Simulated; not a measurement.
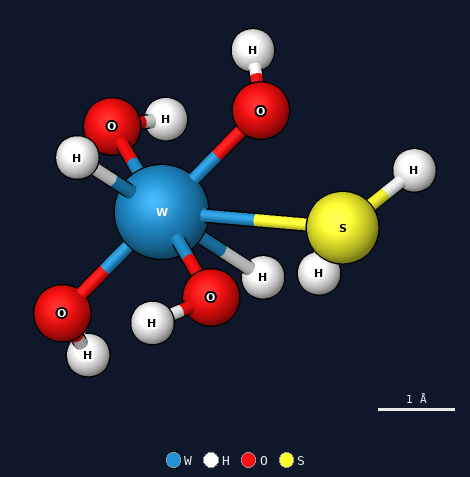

The structure as given in the input (ball-and-stick view, seen at a tilt). Sticks mark near contacts. Bond lengths as drawn: H–O 1.01 Å, H–S 1.40 Å, H–W 1.72 to 2.07 Å, O–W 1.94 Å and S–W 2.72 Å.

## Geometry relaxation, with input and output: WH$_{8}$SO$_{4}$ (part 1 of 2)

- system: WH$_{8}$SO$_{4}$
- method: RHF/def2-SVP

The input holds or restrains some coordinates. It belongs to a series of runs on one base structure; here: pulled along the bonds that form and break, towards end B.

### The program's output
```
The last accepted step is kept in [file] (removed where the run ends without a failure and the disk answers)
Engine: dft, aarch64-unknown-linux-gnu
Functional definition: HF
  exchange = exact_x
  correlation = 0
1531 factors; integrals over basis functions are off by at most 2.8e-4 eV
mean field evaluation 1: about -20865.7652 eV, gradient 8.0e1 eV
mean field evaluation 2: about -20866.0876 eV, gradient 8.0e1 eV
mean field evaluation 4: about -20878.4713 eV, gradient 2.6e1 eV
mean field evaluation 8: about -20880.7008 eV, gradient 3.0e0 eV
mean field evaluation 16: about -20880.9407 eV, gradient 2.7e-1 eV
mean field evaluation 32: about -20880.3986 eV, gradient 2.0e0 eV
mean field evaluation 64: about -20879.4927 eV, gradient 2.4e0 eV
mean field evaluation 96: about -20879.5293 eV, gradient 1.2e0 eV
mean field evaluation 128: about -20879.5968 eV, gradient 3.3e0 eV
mean field evaluation 160: about -20880.9022 eV, gradient 1.8e0 eV
mean field -20880.94326688 eV, -767.3605114462 hartree, gradient 1.7e-5 eV, S^2 0.000000; 0 other end points of the search recorded, 0 dependent functions left out
the calculation of the forces begins
reference -20880.94326688 eV, -767.3605114462 hartree; 35, 35 occupied and 111, 111 virtual orbitals, 1531 factors
relax step   1: F+E_penalty+E_count = -20880.94326688 eV  Δ(F+E_penalty+E_count) = +0.000e0 eV  max|allowed force component| = 5.518e0 eV/Å  E_restraint = 19.92764809 eV  max|allowed force component, restraints' pulls added| = 2.665e1 eV/Å  Δτ_max = 0.0000 Å  (219 SCF iters, accepted)
  distance W 0 - S 11 = 2.7200 Å
  distance H 13 - H 1 = 1.0257 Å
  distance W 0 - H 1 = 2.0700 Å
  distance H 13 - S 11 = 1.9817 Å
these checks for a lower state are left out or cut short: starts, cluster_reference, orbital_swaps, neighbouring_geometries, increment
1531 factors; integrals over basis functions are off by at most 2.3e-4 eV
mean field -20882.24407176 eV, -767.4083151439 hartree, gradient 2.6e-5 eV, S^2 0.000000; 0 other end points of the search recorded, 0 dependent functions left out
[... from here on the field's lines of each further geometry are left out, up to the last ...]
relax step   2: F+E_penalty+E_count = -20882.24407176 eV  Δ(F+E_penalty+E_count) = -1.301e0 eV  max|allowed force component| = 4.620e0 eV/Å  E_restraint = 8.12344491 eV  max|allowed force component, restraints' pulls added| = 1.574e1 eV/Å  Δτ_max = 0.1948 Å  (90 SCF iters, accepted)
relax step   3: F+E_penalty+E_count = -20883.00085840 eV  Δ(F+E_penalty+E_count) = -7.568e-1 eV  max|allowed force component| = 3.797e0 eV/Å  E_restraint = 2.21155039 eV  max|allowed force component, restraints' pulls added| = 8.644e0 eV/Å  Δτ_max = 0.1934 Å  (72 SCF iters, accepted)
relax step   4: F+E_penalty+E_count = -20884.89474846 eV  Δ(F+E_penalty+E_count) = -1.894e0 eV  max|allowed force component| = 3.031e0 eV/Å  E_restraint = 0.28026496 eV  max|allowed force component, restraints' pulls added| = 3.684e0 eV/Å  Δτ_max = 0.1978 Å  (60 SCF iters, accepted)
relax step   5: F+E_penalty+E_count = -20886.76390247 eV  Δ(F+E_penalty+E_count) = -1.869e0 eV  max|allowed force component| = 1.974e0 eV/Å  E_restraint = 0.03232175 eV  max|allowed force component, restraints' pulls added| = 1.767e0 eV/Å  Δτ_max = 0.1950 Å  (49 SCF iters, accepted)
relax step   6: F+E_penalty+E_count = -20887.77595829 eV  Δ(F+E_penalty+E_count) = -1.012e0 eV  max|allowed force component| = 1.499e0 eV/Å  E_restraint = 0.12444012 eV  max|allowed force component, restraints' pulls added| = 2.039e0 eV/Å  Δτ_max = 0.1950 Å  (47 SCF iters, accepted)
relax step   7: F+E_penalty+E_count = -20888.41565647 eV  Δ(F+E_penalty+E_count) = -6.397e-1 eV  max|allowed force component| = 1.467e0 eV/Å  E_restraint = 0.11500192 eV  max|allowed force component, restraints' pulls added| = 1.698e0 eV/Å  Δτ_max = 0.1953 Å  (49 SCF iters, accepted)
relax step   8: F+E_penalty+E_count = -20888.74760095 eV  Δ(F+E_penalty+E_count) = -3.319e-1 eV  max|allowed force component| = 1.153e0 eV/Å  E_restraint = 0.08169488 eV  max|allowed force component, restraints' pulls added| = 1.028e0 eV/Å  Δτ_max = 0.1995 Å  (49 SCF iters, accepted)
relax step   9: F+E_penalty+E_count = -20888.97522211 eV  Δ(F+E_penalty+E_count) = -2.276e-1 eV  max|allowed force component| = 1.191e0 eV/Å  E_restraint = 0.09501133 eV  max|allowed force component, restraints' pulls added| = 1.771e0 eV/Å  Δτ_max = 0.1968 Å  (43 SCF iters, accepted)
relax step  10: F+E_penalty+E_count = -20889.04188562 eV  Δ(F+E_penalty+E_count) = -6.666e-2 eV  max|allowed force component| = 9.344e-1 eV/Å  E_restraint = 0.06815197 eV  max|allowed force component, restraints' pulls added| = 9.344e-1 eV/Å  Δτ_max = 0.1996 Å  (45 SCF iters, accepted)
relax step  11: F+E_penalty+E_count = -20889.10129394 eV  Δ(F+E_penalty+E_count) = -5.941e-2 eV  max|allowed force component| = 1.284e0 eV/Å  E_restraint = 0.05889077 eV  max|allowed force component, restraints' pulls added| = 1.057e0 eV/Å  Δτ_max = 0.1947 Å  (45 SCF iters, accepted)
relax step  12: F+E_penalty+E_count = -20889.13047816 eV  Δ(F+E_penalty+E_count) = -2.918e-2 eV  max|allowed force component| = 1.298e0 eV/Å  E_restraint = 0.04447238 eV  max|allowed force component, restraints' pulls added| = 8.569e-1 eV/Å  Δτ_max = 0.1916 Å  (44 SCF iters, accepted)
relax step  13: F+E_penalty+E_count = -20889.17332356 eV  Δ(F+E_penalty+E_count) = -4.285e-2 eV  max|allowed force component| = 1.117e0 eV/Å  E_restraint = 0.04511063 eV  max|allowed force component, restraints' pulls added| = 4.769e-1 eV/Å  Δτ_max = 0.2000 Å  (44 SCF iters, accepted)
relax step  14: F+E_penalty+E_count = -20889.18088637 eV  Δ(F+E_penalty+E_count) = -7.563e-3 eV  max|allowed force component| = 1.153e0 eV/Å  E_restraint = 0.05116865 eV  max|allowed force component, restraints' pulls added| = 6.326e-1 eV/Å  Δτ_max = 0.2000 Å  (45 SCF iters, accepted)
relax step  15: F+E_penalty+E_count = -20889.20707979 eV  Δ(F+E_penalty+E_count) = -2.619e-2 eV  max|allowed force component| = 9.830e-1 eV/Å  E_restraint = 0.06675537 eV  max|allowed force component, restraints' pulls added| = 6.655e-1 eV/Å  Δτ_max = 0.1882 Å  (43 SCF iters, accepted)
relax step  16: F+E_penalty+E_count = -20889.22762398 eV  Δ(F+E_penalty+E_count) = -2.054e-2 eV  max|allowed force component| = 1.295e0 eV/Å  E_restraint = 0.05410221 eV  max|allowed force component, restraints' pulls added| = 2.398e-1 eV/Å  Δτ_max = 0.2000 Å  (43 SCF iters, accepted)
relax step  17: F+E_penalty+E_count = -20889.21472313 eV  Δ(F+E_penalty+E_count) = +1.290e-2 eV  max|allowed force component| = 1.389e0 eV/Å  E_restraint = 0.04064700 eV  max|allowed force component, restraints' pulls added| = 7.521e-1 eV/Å  Δτ_max = 0.1583 Å  (43 SCF iters, accepted)
relax step  18: F+E_penalty+E_count = -20889.27550018 eV  Δ(F+E_penalty+E_count) = -6.078e-2 eV  max|allowed force component| = 9.093e-1 eV/Å  E_restraint = 0.09692339 eV  max|allowed force component, restraints' pulls added| = 1.281e0 eV/Å  Δτ_max = 0.1947 Å  (44 SCF iters, accepted)
relax step  19: F+E_penalty+E_count = -20889.22213790 eV  Δ(F+E_penalty+E_count) = +5.336e-2 eV  max|allowed force component| = 1.459e0 eV/Å  E_restraint = 0.04564769 eV  max|allowed force component, restraints' pulls added| = 7.918e-1 eV/Å  Δτ_max = 0.2000 Å  (45 SCF iters, rejected (line search))
relax step  20: F+E_penalty+E_count = -20889.27202246 eV  Δ(F+E_penalty+E_count) = +3.478e-3 eV  max|allowed force component| = 1.305e0 eV/Å  E_restraint = 0.05741200 eV  max|allowed force component, restraints' pulls added| = 4.378e-1 eV/Å  Δτ_max = 0.0991 Å  (44 SCF iters, accepted)
relax step  21: F+E_penalty+E_count = -20889.27030978 eV  Δ(F+E_penalty+E_count) = +1.713e-3 eV  max|allowed force component| = 1.509e0 eV/Å  E_restraint = 0.04306801 eV  max|allowed force component, restraints' pulls added| = 1.508e-1 eV/Å  Δτ_max = 0.0965 Å  (45 SCF iters, accepted)
relax step  22: F+E_penalty+E_count = -20889.27890716 eV  Δ(F+E_penalty+E_count) = -8.597e-3 eV  max|allowed force component| = 1.498e0 eV/Å  E_restraint = 0.05054565 eV  max|allowed force component, restraints' pulls added| = 3.103e-1 eV/Å  Δτ_max = 0.0978 Å  (44 SCF iters, accepted)
relax step  23: F+E_penalty+E_count = -20889.27699837 eV  Δ(F+E_penalty+E_count) = +1.909e-3 eV  max|allowed force component| = 1.451e0 eV/Å  E_restraint = 0.04496849 eV  max|allowed force component, restraints' pulls added| = 1.825e-1 eV/Å  Δτ_max = 0.0612 Å  (46 SCF iters, accepted)
relax step  24: F+E_penalty+E_count = -20889.29566307 eV  Δ(F+E_penalty+E_count) = -1.866e-2 eV  max|allowed force component| = 5.391e-1 eV/Å  E_restraint = 0.08455491 eV  max|allowed force component, restraints' pulls added| = 1.490e0 eV/Å  Δτ_max = 0.1055 Å  (45 SCF iters, rejected (line search))
the calculation of the forces begins
reference -20889.27864774 eV, -767.6668310427 hartree; 35, 35 occupied and 111, 111 virtual orbitals, 1531 factors
relax step  25: F+E_penalty+E_count = -20889.27864774 eV  Δ(F+E_penalty+E_count) = -1.649e-3 eV  max|allowed force component| = 1.471e0 eV/Å  E_restraint = 0.04383959 eV  max|allowed force component, restraints' pulls added| = 5.032e-2 eV/Å  Δτ_max = 0.0527 Å  (45 SCF iters, accepted)
```

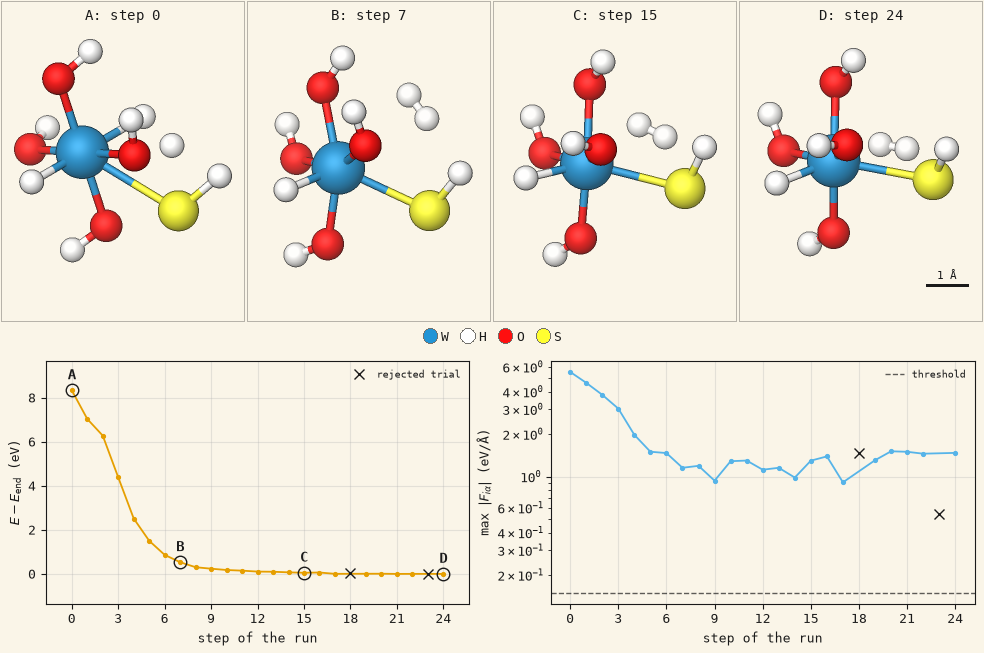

Frames of the restrained relaxation (ball-and-stick view, seen at a tilt) above the curves, on which the letters mark them (the first geometry is step 0 here and step 1 in the log).

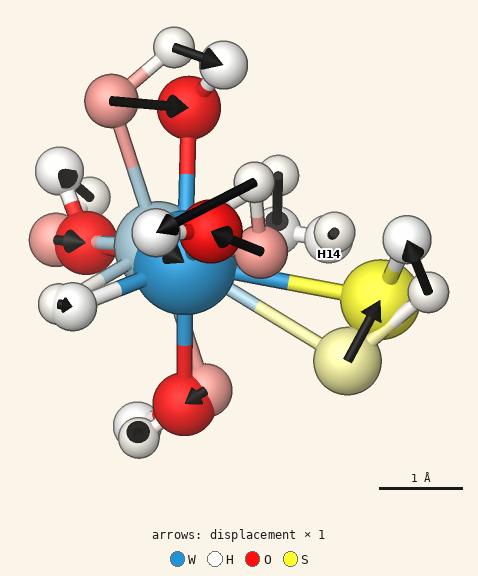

Start (faint) and end (solid) with the displacements as black arrows, at true length (ball-and-stick view, seen at a tilt). The two geometries are laid on each other by the best rigid fit. H4 moves most after the best rigid fit: 1.54 Å. Largest moves by element: H 1.54 Å, O 1.11 Å, S 0.85 Å, W 0.45 Å. Distances before and after: W1–H2 2.070 → 2.929 Å, H2–H14 1.026 → 0.711 Å, W1–S12 2.720 → 2.429 Å, O3–H4 1.010 → 0.944 Å. New bonds form: H2–H14 (1.03 → 0.71 Å). Bonds break: W1–H2 (2.07 → 2.93 Å). Among the angles that change: O3–W1–O7 180.0° → 145.3°, O3–W1–O5 90.0° → 124.1°, O9–W1–S12 133.2° → 99.2°. The energy falls by 8.335 eV in 24 geometry steps. Largest force component: 5.5 eV/Å at the start, 1.5 eV/Å at the end. The line search rejected the trial steps at points 18, 23 (counted from 0) and went back. (Atoms are counted from 1 in the order of the input.)

```
  distance W 0 - S 11 = 2.4294 Å
  distance H 13 - H 1 = 0.7115 Å
  distance W 0 - H 1 = 2.9288 Å
  distance H 13 - S 11 = 2.6104 Å
1531 factors; integrals over basis functions are off by at most 3.6e-4 eV
mean field -20889.27864774 eV, -767.6668310427 hartree, gradient 1.5e-5 eV, S^2 0.000000; 1 other end points of the search recorded, 0 dependent functions left out
the calculation of the forces begins
reference -20889.27864774 eV, -767.6668310427 hartree; 35, 35 occupied and 111, 111 virtual orbitals, 1531 factors
Total energy: -20889.27864774 eV, -767.6668310427 hartree
Atom 0 at     0.387554     0.207089    -0.000392 Å, force    -0.077470    -0.198645    -0.413343 eV/Å
Atom 1 at    -0.896392     0.953750     2.523912 Å, force    -1.470792    -0.365422    -0.196911 eV/Å
Atom 2 at     1.992280    -0.550720    -0.725187 Å, force     0.003411    -0.007553    -0.010220 eV/Å
Atom 3 at     2.057336    -0.935079    -1.585279 Å, force    -0.001970     0.011146     0.017890 eV/Å
Atom 4 at    -0.168228     1.972763    -0.294911 Å, force    -0.003622    -0.002891     0.014125 eV/Å
Atom 5 at    -1.077509     2.227494    -0.378672 Å, force     0.003343    -0.000583    -0.000344 eV/Å
Atom 6 at    -1.514909     0.016072     0.159130 Å, force     0.030157     0.002402    -0.016857 eV/Å
Atom 7 at    -1.844293    -0.838873     0.398521 Å, force     0.001387    -0.001584     0.006264 eV/Å
Atom 8 at     0.235327    -1.417849     0.980020 Å, force     0.010092    -0.022313     0.005857 eV/Å
Atom 9 at     1.017642    -1.942040     1.090546 Å, force    -0.012883     0.007340     0.001245 eV/Å
Atom 10 at     0.102171     0.033552    -1.643708 Å, force    -0.010887     0.000521    -0.007047 eV/Å
Atom 11 at     1.992494     1.363227     1.410039 Å, force     0.450767     0.145947     0.010747 eV/Å
Atom 12 at     3.010662     0.506668     1.305110 Å, force    -0.008378     0.006027    -0.005909 eV/Å
Atom 13 at    -0.248935     1.161846     2.732870 Å, force     1.086845     0.425609     0.594503 eV/Å
Dipole moment:    -0.103383    -0.652439    -0.380511 e Å
```

Run time: the run behind this (14 atoms in its input) took 47 s on 4 threads of Arm Neoverse V2, with a peak memory of 0.44 GiB. The command was `dft run input.yaml --threads 4 --pin off --max-ram 5120MiB --backend cpu --events-out ev --progress --plain --runs-dir out`. The host was shared with other jobs. The program was a development build.
